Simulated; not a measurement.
Run report: BN2H7, molecular dynamics (part 1 of 3)

The run: molecular dynamics of BN2H7. Method and program: RKS PBE0-D4/def2-SVP.

It belongs to a series of runs on one base structure; here: dynamics from the highest image of the converged band. Figures and captions count atoms from 1; the log counts them from 0 in places.

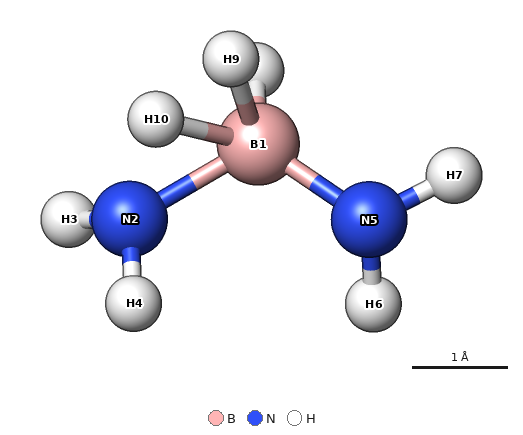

**Figure 1.** The starting structure (ball-and-stick view, seen on its broad side; atoms are numbered from 1 in the order of the input).

**Input file**
```yaml
crystal:
  periodic: [false, false, false]
  atoms:
    - { symbol: B, position_ang: [0.056986, 0.345337, 0.155741] }
    - { symbol: "N", position_ang: [0.023791, 0.14132, 1.715235] }
    - { symbol: H, position_ang: [-0.721702, -0.410616, 2.121123] }
    - { symbol: H, position_ang: [0.920183, 0.001612, 2.169134] }
    - { symbol: "N", position_ang: [1.374079, 0.059645, -0.432115] }
    - { symbol: H, position_ang: [1.713894, -0.864127, -0.171804] }
    - { symbol: H, position_ang: [1.407425, 0.121758, -1.445239] }
    - { symbol: H, position_ang: [-1.015398, 0.048912, -0.351789] }
    - { symbol: H, position_ang: [-0.078222, 1.754026, 0.218149] }
    - { symbol: H, position_ang: [-0.106435, 1.357632, 1.161968] }
basis:
  gaussian: { orbitals: def2-SVP }
hamiltonian:
  xc: pbe0
  dispersion: d4
md:
  timestep: 0.5
  n_steps: 200
  ensemble: nve
  temperature: 300.0
  initial_velocities: maxwell_boltzmann
  seed: 11392
```

Run as:
```bash
dft run input.yaml --threads 2 --pin off --max-ram 3072MiB --backend cpu --events-out ev --progress --plain --runs-dir out
```

**The program's output**
```
Engine: dft, x86_64-unknown-linux-gnu
Functional definition: PBE0
  parameter a = 0.25
  parameter kappa = 0.804
  parameter beta = 0.06672455060314922
  exchange = (1 - a)*pbe_x(kappa = kappa, mu = beta*pi^2/3) + a*exact_x
  correlation = pbe_c(beta = beta)
869 factors; integrals over basis functions are off by at most 4.2e-4 eV
mean field evaluation 1: about -3754.6599 eV, gradient 6.1e1 eV
mean field evaluation 2: about -3748.0978 eV, gradient 8.1e1 eV
mean field evaluation 4: about -3762.4157 eV, gradient 1.9e0 eV
mean field evaluation 8: about -3762.4226 eV, gradient 2.8e-2 eV
mean field -3762.42261113 eV, -138.2664806973 hartree, gradient 2.0e-5 eV, S^2 0.000000; 0 other end points of the search recorded, 0 dependent functions left out
the calculation of the forces begins
reference -3762.42263603 eV, -138.2664816124 hartree; 13, 13 occupied and 64, 64 virtual orbitals, 869 factors
md step     0: t =     0.00 fs  T =   300.0 K  F+E_penalty+E_count = -3762.52390697 eV  E_kin = 0.310224 eV  conserved = -3762.21368297 eV  (23 SCF iters)
these checks for a lower state are left out or cut short: starts, cluster_reference, orbital_swaps, neighbouring_geometries, increment
869 factors; integrals over basis functions are off by at most 4.2e-4 eV
mean field evaluation 16: about -3762.4196 eV, gradient 3.2e-3 eV
mean field -3762.41740296 eV, -138.2662893006 hartree, gradient 3.1e-5 eV, S^2 0.000000; 0 other end points of the search recorded, 0 dependent functions left out
the calculation of the forces begins
reference -3762.41742788 eV, -138.2662902165 hartree; 13, 13 occupied and 64, 64 virtual orbitals, 869 factors
md step     1: t =     0.50 fs  T =   294.9 K  F+E_penalty+E_count = -3762.51856378 eV  E_kin = 0.304966 eV  conserved = -3762.21359749 eV  (24 SCF iters, 3 dispersion substeps)
[... from here on the SCF iterations and repeated set-up lines of each step are left out, up to the last step ...]
md step     2: t =     1.00 fs  T =   281.4 K  F+E_penalty+E_count = -3762.50438291 eV  E_kin = 0.291017 eV  conserved = -3762.21336562 eV  (23 SCF iters, 3 dispersion substeps)
md step     3: t =     1.50 fs  T =   263.0 K  F+E_penalty+E_count = -3762.48501248 eV  E_kin = 0.271952 eV  conserved = -3762.21306062 eV  (23 SCF iters, 3 dispersion substeps)
md step     4: t =     2.00 fs  T =   244.2 K  F+E_penalty+E_count = -3762.46525098 eV  E_kin = 0.252484 eV  conserved = -3762.21276681 eV  (23 SCF iters, 3 dispersion substeps)
md step     5: t =     2.50 fs  T =   229.4 K  F+E_penalty+E_count = -3762.44971983 eV  E_kin = 0.237166 eV  conserved = -3762.21255333 eV  (23 SCF iters, 3 dispersion substeps)
md step     6: t =     3.00 fs  T =   221.8 K  F+E_penalty+E_count = -3762.44178304 eV  E_kin = 0.229328 eV  conserved = -3762.21245491 eV  (23 SCF iters, 3 dispersion substeps)
md step     7: t =     3.50 fs  T =   222.9 K  F+E_penalty+E_count = -3762.44301183 eV  E_kin = 0.230547 eV  conserved = -3762.21246454 eV  (23 SCF iters, 3 dispersion substeps)
md step     8: t =     4.00 fs  T =   232.8 K  F+E_penalty+E_count = -3762.45331035 eV  E_kin = 0.240773 eV  conserved = -3762.21253764 eV  (24 SCF iters, 3 dispersion substeps)
md step     9: t =     4.50 fs  T =   250.5 K  F+E_penalty+E_count = -3762.47162485 eV  E_kin = 0.259013 eV  conserved = -3762.21261194 eV  (24 SCF iters, 3 dispersion substeps)
md step    10: t =     5.00 fs  T =   274.9 K  F+E_penalty+E_count = -3762.49693118 eV  E_kin = 0.284291 eV  conserved = -3762.21264026 eV  (24 SCF iters, 3 dispersion substeps)
md step    11: t =     5.50 fs  T =   305.9 K  F+E_penalty+E_count = -3762.52899664 eV  E_kin = 0.316370 eV  conserved = -3762.21262678 eV  (24 SCF iters, 3 dispersion substeps)
md step    12: t =     6.00 fs  T =   344.0 K  F+E_penalty+E_count = -3762.56837621 eV  E_kin = 0.355731 eV  conserved = -3762.21264562 eV  (23 SCF iters, 3 dispersion substeps)
md step    13: t =     6.50 fs  T =   389.3 K  F+E_penalty+E_count = -3762.61539338 eV  E_kin = 0.402579 eV  conserved = -3762.21281419 eV  (24 SCF iters, 3 dispersion substeps)
md step    14: t =     7.00 fs  T =   440.3 K  F+E_penalty+E_count = -3762.66853517 eV  E_kin = 0.455330 eV  conserved = -3762.21320472 eV  (24 SCF iters, 3 dispersion substeps)
md step    15: t =     7.50 fs  T =   493.0 K  F+E_penalty+E_count = -3762.72356503 eV  E_kin = 0.509849 eV  conserved = -3762.21371642 eV  (24 SCF iters, 3 dispersion substeps)
md step    16: t =     8.00 fs  T =   542.6 K  F+E_penalty+E_count = -3762.77511658 eV  E_kin = 0.561107 eV  conserved = -3762.21401003 eV  (24 SCF iters, 3 dispersion substeps)
md step    17: t =     8.50 fs  T =   587.7 K  F+E_penalty+E_count = -3762.82145734 eV  E_kin = 0.607775 eV  conserved = -3762.21368271 eV  (23 SCF iters, 3 dispersion substeps)
md step    18: t =     9.00 fs  T =   635.2 K  F+E_penalty+E_count = -3762.86961994 eV  E_kin = 0.656870 eV  conserved = -3762.21274983 eV  (24 SCF iters, 3 dispersion substeps)
md step    19: t =     9.50 fs  T =   698.5 K  F+E_penalty+E_count = -3762.93428367 eV  E_kin = 0.722307 eV  conserved = -3762.21197685 eV  (24 SCF iters, 3 dispersion substeps)
md step    20: t =    10.00 fs  T =   787.5 K  F+E_penalty+E_count = -3763.02661723 eV  E_kin = 0.814294 eV  conserved = -3762.21232314 eV  (24 SCF iters, 3 dispersion substeps)
md step    21: t =    10.50 fs  T =   896.9 K  F+E_penalty+E_count = -3763.14129235 eV  E_kin = 0.927453 eV  conserved = -3762.21383896 eV  (23 SCF iters, 3 dispersion substeps)
md step    22: t =    11.00 fs  T =  1006.3 K  F+E_penalty+E_count = -3763.25619673 eV  E_kin = 1.040638 eV  conserved = -3762.21555836 eV  (24 SCF iters, 3 dispersion substeps)
md step    23: t =    11.50 fs  T =  1092.4 K  F+E_penalty+E_count = -3763.34610894 eV  E_kin = 1.129580 eV  conserved = -3762.21652891 eV  (23 SCF iters, 3 dispersion substeps)
md step    24: t =    12.00 fs  T =  1141.1 K  F+E_penalty+E_count = -3763.39652331 eV  E_kin = 1.179996 eV  conserved = -3762.21652727 eV  (23 SCF iters, 3 dispersion substeps)
md step    25: t =    12.50 fs  T =  1152.2 K  F+E_penalty+E_count = -3763.40735547 eV  E_kin = 1.191457 eV  conserved = -3762.21589880 eV  (23 SCF iters, 3 dispersion substeps)
md step    26: t =    13.00 fs  T =  1134.7 K  F+E_penalty+E_count = -3763.38840791 eV  E_kin = 1.173376 eV  conserved = -3762.21503182 eV  (23 SCF iters, 3 dispersion substeps)
md step    27: t =    13.50 fs  T =  1101.9 K  F+E_penalty+E_count = -3763.35355664 eV  E_kin = 1.139406 eV  conserved = -3762.21415016 eV  (23 SCF iters, 3 dispersion substeps)
md step    28: t =    14.00 fs  T =  1067.3 K  F+E_penalty+E_count = -3763.31703879 eV  E_kin = 1.103670 eV  conserved = -3762.21336869 eV  (21 SCF iters, 3 dispersion substeps)
md step    29: t =    14.50 fs  T =  1043.1 K  F+E_penalty+E_count = -3763.29141670 eV  E_kin = 1.078638 eV  conserved = -3762.21277905 eV  (22 SCF iters, 3 dispersion substeps)
md step    30: t =    15.00 fs  T =  1038.1 K  F+E_penalty+E_count = -3763.28599042 eV  E_kin = 1.073496 eV  conserved = -3762.21249457 eV  (22 SCF iters, 3 dispersion substeps)
md step    31: t =    15.50 fs  T =  1056.4 K  F+E_penalty+E_count = -3763.30501137 eV  E_kin = 1.092384 eV  conserved = -3762.21262741 eV  (23 SCF iters, 3 dispersion substeps)
md step    32: t =    16.00 fs  T =  1095.5 K  F+E_penalty+E_count = -3763.34602435 eV  E_kin = 1.132801 eV  conserved = -3762.21322324 eV  (23 SCF iters, 3 dispersion substeps)
md step    33: t =    16.50 fs  T =  1146.0 K  F+E_penalty+E_count = -3763.39927707 eV  E_kin = 1.185074 eV  conserved = -3762.21420298 eV  (23 SCF iters, 3 dispersion substeps)
md step    34: t =    17.00 fs  T =  1193.1 K  F+E_penalty+E_count = -3763.44908974 eV  E_kin = 1.233761 eV  conserved = -3762.21532853 eV  (23 SCF iters, 3 dispersion substeps)
md step    35: t =    17.50 fs  T =  1219.9 K  F+E_penalty+E_count = -3763.47770702 eV  E_kin = 1.261505 eV  conserved = -3762.21620201 eV  (23 SCF iters, 3 dispersion substeps)
md step    36: t =    18.00 fs  T =  1213.8 K  F+E_penalty+E_count = -3763.47154878 eV  E_kin = 1.255203 eV  conserved = -3762.21634570 eV  (23 SCF iters, 3 dispersion substeps)
md step    37: t =    18.50 fs  T =  1173.0 K  F+E_penalty+E_count = -3763.42840859 eV  E_kin = 1.212952 eV  conserved = -3762.21545686 eV  (22 SCF iters, 3 dispersion substeps)
md step    38: t =    19.00 fs  T =  1110.0 K  F+E_penalty+E_count = -3763.36162918 eV  E_kin = 1.147829 eV  conserved = -3762.21380012 eV  (23 SCF iters, 3 dispersion substeps)
md step    39: t =    19.50 fs  T =  1047.8 K  F+E_penalty+E_count = -3763.29577088 eV  E_kin = 1.083460 eV  conserved = -3762.21231082 eV  (23 SCF iters, 3 dispersion substeps)
md step    40: t =    20.00 fs  T =  1006.6 K  F+E_penalty+E_count = -3763.25287639 eV  E_kin = 1.040928 eV  conserved = -3762.21194797 eV  (24 SCF iters, 3 dispersion substeps)
md step    41: t =    20.50 fs  T =   992.1 K  F+E_penalty+E_count = -3763.23873365 eV  E_kin = 1.025951 eV  conserved = -3762.21278236 eV  (24 SCF iters, 3 dispersion substeps)
md step    42: t =    21.00 fs  T =   993.7 K  F+E_penalty+E_count = -3763.24160542 eV  E_kin = 1.027609 eV  conserved = -3762.21399604 eV  (24 SCF iters, 3 dispersion substeps)
md step    43: t =    21.50 fs  T =   994.9 K  F+E_penalty+E_count = -3763.24360854 eV  E_kin = 1.028848 eV  conserved = -3762.21476102 eV  (24 SCF iters, 3 dispersion substeps)
md step    44: t =    22.00 fs  T =   984.5 K  F+E_penalty+E_count = -3763.23288749 eV  E_kin = 1.018057 eV  conserved = -3762.21483077 eV  (23 SCF iters, 3 dispersion substeps)
md step    45: t =    22.50 fs  T =   960.7 K  F+E_penalty+E_count = -3763.20786287 eV  E_kin = 0.993445 eV  conserved = -3762.21441814 eV  (23 SCF iters, 3 dispersion substeps)
md step    46: t =    23.00 fs  T =   929.1 K  F+E_penalty+E_count = -3763.17456536 eV  E_kin = 0.960726 eV  conserved = -3762.21383941 eV  (23 SCF iters, 3 dispersion substeps)
md step    47: t =    23.50 fs  T =   898.0 K  F+E_penalty+E_count = -3763.14196732 eV  E_kin = 0.928648 eV  conserved = -3762.21331955 eV  (23 SCF iters, 3 dispersion substeps)
md step    48: t =    24.00 fs  T =   875.6 K  F+E_penalty+E_count = -3763.11837520 eV  E_kin = 0.905398 eV  conserved = -3762.21297723 eV  (24 SCF iters, 3 dispersion substeps)
md step    49: t =    24.50 fs  T =   866.9 K  F+E_penalty+E_count = -3763.10936212 eV  E_kin = 0.896486 eV  conserved = -3762.21287589 eV  (24 SCF iters, 3 dispersion substeps)
md step    50: t =    25.00 fs  T =   873.8 K  F+E_penalty+E_count = -3763.11661949 eV  E_kin = 0.903559 eV  conserved = -3762.21306013 eV  (24 SCF iters, 3 dispersion substeps)
md step    51: t =    25.50 fs  T =   893.2 K  F+E_penalty+E_count = -3763.13723199 eV  E_kin = 0.923682 eV  conserved = -3762.21354968 eV  (23 SCF iters, 3 dispersion substeps)
md step    52: t =    26.00 fs  T =   917.9 K  F+E_penalty+E_count = -3763.16348021 eV  E_kin = 0.949184 eV  conserved = -3762.21429589 eV  (24 SCF iters, 3 dispersion substeps)
md step    53: t =    26.50 fs  T =   936.8 K  F+E_penalty+E_count = -3763.18381731 eV  E_kin = 0.968693 eV  conserved = -3762.21512472 eV  (24 SCF iters, 3 dispersion substeps)
md step    54: t =    27.00 fs  T =   938.2 K  F+E_penalty+E_count = -3763.18583514 eV  E_kin = 0.970132 eV  conserved = -3762.21570292 eV  (24 SCF iters, 3 dispersion substeps)
md step    55: t =    27.50 fs  T =   914.8 K  F+E_penalty+E_count = -3763.16156683 eV  E_kin = 0.945965 eV  conserved = -3762.21560209 eV  (24 SCF iters, 3 dispersion substeps)
md step    56: t =    28.00 fs  T =   869.6 K  F+E_penalty+E_count = -3763.11385225 eV  E_kin = 0.899284 eV  conserved = -3762.21456799 eV  (24 SCF iters, 3 dispersion substeps)
md step    57: t =    28.50 fs  T =   818.7 K  F+E_penalty+E_count = -3763.05950512 eV  E_kin = 0.846553 eV  conserved = -3762.21295223 eV  (24 SCF iters, 3 dispersion substeps)
md step    58: t =    29.00 fs  T =   784.7 K  F+E_penalty+E_count = -3763.02327471 eV  E_kin = 0.811471 eV  conserved = -3762.21180415 eV  (24 SCF iters, 3 dispersion substeps)
md step    59: t =    29.50 fs  T =   783.4 K  F+E_penalty+E_count = -3763.02218716 eV  E_kin = 0.810118 eV  conserved = -3762.21206957 eV  (24 SCF iters, 3 dispersion substeps)
md step    60: t =    30.00 fs  T =   810.8 K  F+E_penalty+E_count = -3763.05204771 eV  E_kin = 0.838480 eV  conserved = -3762.21356765 eV  (24 SCF iters, 3 dispersion substeps)
md step    61: t =    30.50 fs  T =   846.0 K  F+E_penalty+E_count = -3763.09003821 eV  E_kin = 0.874862 eV  conserved = -3762.21517668 eV  (24 SCF iters, 3 dispersion substeps)
md step    62: t =    31.00 fs  T =   865.4 K  F+E_penalty+E_count = -3763.11087804 eV  E_kin = 0.894905 eV  conserved = -3762.21597346 eV  (27 SCF iters, 3 dispersion substeps)
md step    63: t =    31.50 fs  T =   855.9 K  F+E_penalty+E_count = -3763.10086883 eV  E_kin = 0.885051 eV  conserved = -3762.21581758 eV  (27 SCF iters, 3 dispersion substeps)
md step    64: t =    32.00 fs  T =   818.0 K  F+E_penalty+E_count = -3763.06090567 eV  E_kin = 0.845847 eV  conserved = -3762.21505848 eV  (27 SCF iters, 3 dispersion substeps)
md step    65: t =    32.50 fs  T =   761.8 K  F+E_penalty+E_count = -3763.00180214 eV  E_kin = 0.787714 eV  conserved = -3762.21408858 eV  (27 SCF iters, 3 dispersion substeps)
md step    66: t =    33.00 fs  T =   701.3 K  F+E_penalty+E_count = -3762.93831889 eV  E_kin = 0.725151 eV  conserved = -3762.21316781 eV  (26 SCF iters, 3 dispersion substeps)
md step    67: t =    33.50 fs  T =   650.2 K  F+E_penalty+E_count = -3762.88485497 eV  E_kin = 0.672405 eV  conserved = -3762.21245044 eV  (26 SCF iters, 3 dispersion substeps)
md step    68: t =    34.00 fs  T =   619.6 K  F+E_penalty+E_count = -3762.85272518 eV  E_kin = 0.640677 eV  conserved = -3762.21204866 eV  (27 SCF iters, 3 dispersion substeps)
md step    69: t =    34.50 fs  T =   615.2 K  F+E_penalty+E_count = -3762.84821159 eV  E_kin = 0.636156 eV  conserved = -3762.21205509 eV  (27 SCF iters, 3 dispersion substeps)
md step    70: t =    35.00 fs  T =   636.9 K  F+E_penalty+E_count = -3762.87108966 eV  E_kin = 0.658573 eV  conserved = -3762.21251706 eV  (27 SCF iters, 3 dispersion substeps)
md step    71: t =    35.50 fs  T =   677.6 K  F+E_penalty+E_count = -3762.91403201 eV  E_kin = 0.700654 eV  conserved = -3762.21337759 eV  (27 SCF iters, 3 dispersion substeps)
md step    72: t =    36.00 fs  T =   724.7 K  F+E_penalty+E_count = -3762.96377653 eV  E_kin = 0.749370 eV  conserved = -3762.21440657 eV  (27 SCF iters, 3 dispersion substeps)
md step    73: t =    36.50 fs  T =   763.8 K  F+E_penalty+E_count = -3763.00501388 eV  E_kin = 0.789839 eV  conserved = -3762.21517448 eV  (27 SCF iters, 3 dispersion substeps)
md step    74: t =    37.00 fs  T =   785.2 K  F+E_penalty+E_count = -3763.02713287 eV  E_kin = 0.811950 eV  conserved = -3762.21518245 eV  (27 SCF iters, 3 dispersion substeps)
md step    75: t =    37.50 fs  T =   790.3 K  F+E_penalty+E_count = -3763.03150001 eV  E_kin = 0.817254 eV  conserved = -3762.21424570 eV  (24 SCF iters, 3 dispersion substeps)
md step    76: t =    38.00 fs  T =   793.5 K  F+E_penalty+E_count = -3763.03348879 eV  E_kin = 0.820579 eV  conserved = -3762.21290980 eV  (24 SCF iters, 3 dispersion substeps)
md step    77: t =    38.50 fs  T =   813.8 K  F+E_penalty+E_count = -3763.05378392 eV  E_kin = 0.841545 eV  conserved = -3762.21223882 eV  (24 SCF iters, 3 dispersion substeps)
md step    78: t =    39.00 fs  T =   860.7 K  F+E_penalty+E_count = -3763.10278709 eV  E_kin = 0.889984 eV  conserved = -3762.21280321 eV  (24 SCF iters, 3 dispersion substeps)
md step    79: t =    39.50 fs  T =   926.8 K  F+E_penalty+E_count = -3763.17240163 eV  E_kin = 0.958340 eV  conserved = -3762.21406116 eV  (23 SCF iters, 3 dispersion substeps)
md step    80: t =    40.00 fs  T =   994.7 K  F+E_penalty+E_count = -3763.24359827 eV  E_kin = 1.028565 eV  conserved = -3762.21503316 eV  (24 SCF iters, 3 dispersion substeps)
md step    81: t =    40.50 fs  T =  1049.7 K  F+E_penalty+E_count = -3763.30070885 eV  E_kin = 1.085451 eV  conserved = -3762.21525830 eV  (24 SCF iters, 3 dispersion substeps)
md step    82: t =    41.00 fs  T =  1086.9 K  F+E_penalty+E_count = -3763.33891865 eV  E_kin = 1.123993 eV  conserved = -3762.21492584 eV  (23 SCF iters, 3 dispersion substeps)
md step    83: t =    41.50 fs  T =  1110.0 K  F+E_penalty+E_count = -3763.36224227 eV  E_kin = 1.147800 eV  conserved = -3762.21444238 eV  (26 SCF iters, 3 dispersion substeps)
md step    84: t =    42.00 fs  T =  1125.3 K  F+E_penalty+E_count = -3763.37770721 eV  E_kin = 1.163623 eV  conserved = -3762.21408439 eV  (27 SCF iters, 3 dispersion substeps)
md step    85: t =    42.50 fs  T =  1138.3 K  F+E_penalty+E_count = -3763.39098137 eV  E_kin = 1.177055 eV  conserved = -3762.21392648 eV  (27 SCF iters, 3 dispersion substeps)
md step    86: t =    43.00 fs  T =  1151.7 K  F+E_penalty+E_count = -3763.40485971 eV  E_kin = 1.190928 eV  conserved = -3762.21393141 eV  (27 SCF iters, 3 dispersion substeps)
md step    87: t =    43.50 fs  T =  1165.7 K  F+E_penalty+E_count = -3763.41950834 eV  E_kin = 1.205448 eV  conserved = -3762.21406039 eV  (27 SCF iters, 3 dispersion substeps)
md step    88: t =    44.00 fs  T =  1178.4 K  F+E_penalty+E_count = -3763.43291944 eV  E_kin = 1.218600 eV  conserved = -3762.21431931 eV  (27 SCF iters, 3 dispersion substeps)
md step    89: t =    44.50 fs  T =  1185.8 K  F+E_penalty+E_count = -3763.44089054 eV  E_kin = 1.226166 eV  conserved = -3762.21472413 eV  (27 SCF iters, 3 dispersion substeps)
md step    90: t =    45.00 fs  T =  1181.5 K  F+E_penalty+E_count = -3763.43701160 eV  E_kin = 1.221794 eV  conserved = -3762.21521785 eV  (27 SCF iters, 3 dispersion substeps)
md step    91: t =    45.50 fs  T =  1158.7 K  F+E_penalty+E_count = -3763.41383505 eV  E_kin = 1.198236 eV  conserved = -3762.21559943 eV  (23 SCF iters, 3 dispersion substeps)
md step    92: t =    46.00 fs  T =  1112.7 K  F+E_penalty+E_count = -3763.36616396 eV  E_kin = 1.150621 eV  conserved = -3762.21554276 eV  (24 SCF iters, 3 dispersion substeps)
md step    93: t =    46.50 fs  T =  1045.5 K  F+E_penalty+E_count = -3763.29594274 eV  E_kin = 1.081152 eV  conserved = -3762.21479067 eV  (24 SCF iters, 3 dispersion substeps)
md step    94: t =    47.00 fs  T =   969.2 K  F+E_penalty+E_count = -3763.21567478 eV  E_kin = 1.002183 eV  conserved = -3762.21349170 eV  (27 SCF iters, 3 dispersion substeps)
md step    95: t =    47.50 fs  T =   902.5 K  F+E_penalty+E_count = -3763.14560450 eV  E_kin = 0.933271 eV  conserved = -3762.21233372 eV  (27 SCF iters, 3 dispersion substeps)
md step    96: t =    48.00 fs  T =   861.9 K  F+E_penalty+E_count = -3763.10333163 eV  E_kin = 0.891273 eV  conserved = -3762.21205846 eV  (27 SCF iters, 3 dispersion substeps)
md step    97: t =    48.50 fs  T =   851.4 K  F+E_penalty+E_count = -3763.09310244 eV  E_kin = 0.880386 eV  conserved = -3762.21271613 eV  (27 SCF iters, 3 dispersion substeps)
md step    98: t =    49.00 fs  T =   862.0 K  F+E_penalty+E_count = -3763.10503724 eV  E_kin = 0.891389 eV  conserved = -3762.21364812 eV  (27 SCF iters, 3 dispersion substeps)
md step    99: t =    49.50 fs  T =   880.3 K  F+E_penalty+E_count = -3763.12450502 eV  E_kin = 0.910275 eV  conserved = -3762.21423047 eV  (24 SCF iters, 3 dispersion substeps)
md step   100: t =    50.00 fs  T =   896.6 K  F+E_penalty+E_count = -3763.14147386 eV  E_kin = 0.927114 eV  conserved = -3762.21435968 eV  (24 SCF iters, 3 dispersion substeps)
md step   101: t =    50.50 fs  T =   907.5 K  F+E_penalty+E_count = -3763.15269441 eV  E_kin = 0.938426 eV  conserved = -3762.21426821 eV  (24 SCF iters, 3 dispersion substeps)
md step   102: t =    51.00 fs  T =   913.5 K  F+E_penalty+E_count = -3763.15875546 eV  E_kin = 0.944602 eV  conserved = -3762.21415312 eV  (24 SCF iters, 3 dispersion substeps)
```

Cost: a run of the PBE0-D4/def2-SVP dynamics calculation behind this (10 atoms in its input) took 4.6 min (wall time) on 2 threads of Intel Xeon Platinum 8175M (Skylake/Cascade Lake), with a peak memory of 0.16 GiB. The host was shared, so the time is rough. The program was a development build.
